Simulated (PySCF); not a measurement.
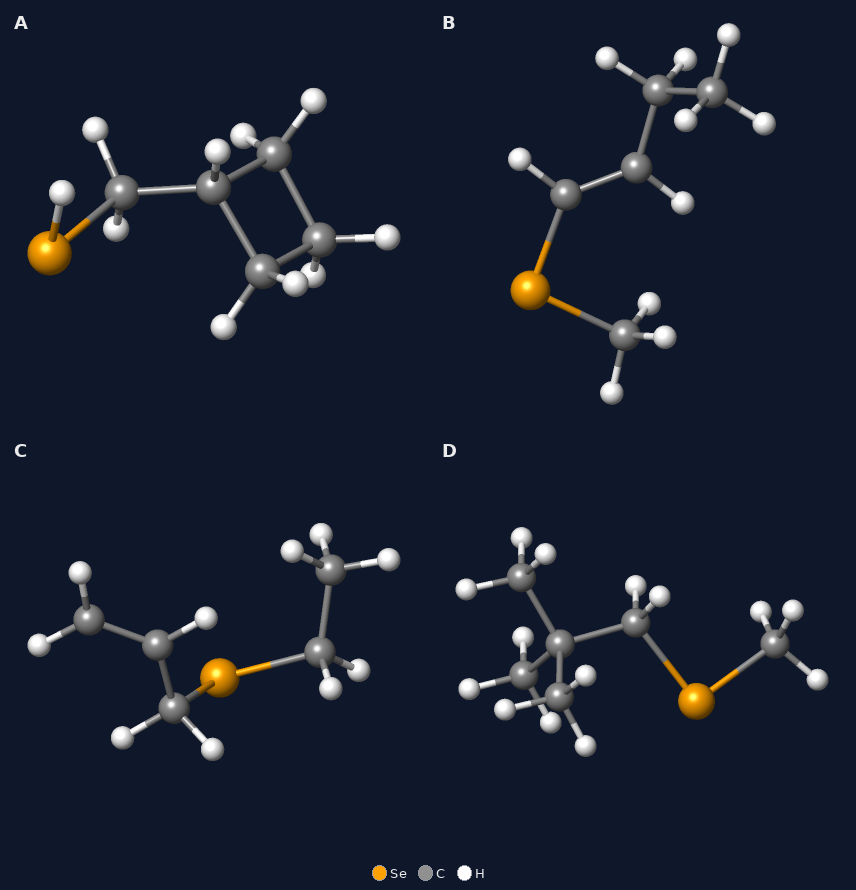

The picture comes from a calculation with PySCF.

```xyz
16
charge 0, multiplicity 1
C     2.1734    0.0196    2.0674
C     1.4708    0.1009    0.9358
C     1.1595   -1.0522    0.0484
Se   -0.7211   -1.6259    0.0844
C    -1.5048   -0.1308   -0.9079
C    -2.0384    0.9944   -0.0428
H     2.5793   -0.9360    2.4157
H     2.3632    0.8991    2.6879
H     1.0820    1.0769    0.6197
H     1.7254   -1.9484    0.3452
H     1.3974   -0.8352   -1.0049
H    -0.7340    0.2202   -1.6123
H    -2.3069   -0.5767   -1.5163
H    -2.8209    0.6322    0.6406
H    -1.2468    1.4423    0.5752
H    -2.4767    1.7910   -0.6676
```

Which panel shows the molecule in this file?

Answer. C. The file holds C5H10Se, `C=CC[Se]CC`.

Timing: 4 timed runs behind this (inputs of 16 to 21 atoms) took 45 to 81 s of wall time each, on one thread (processor not recorded).
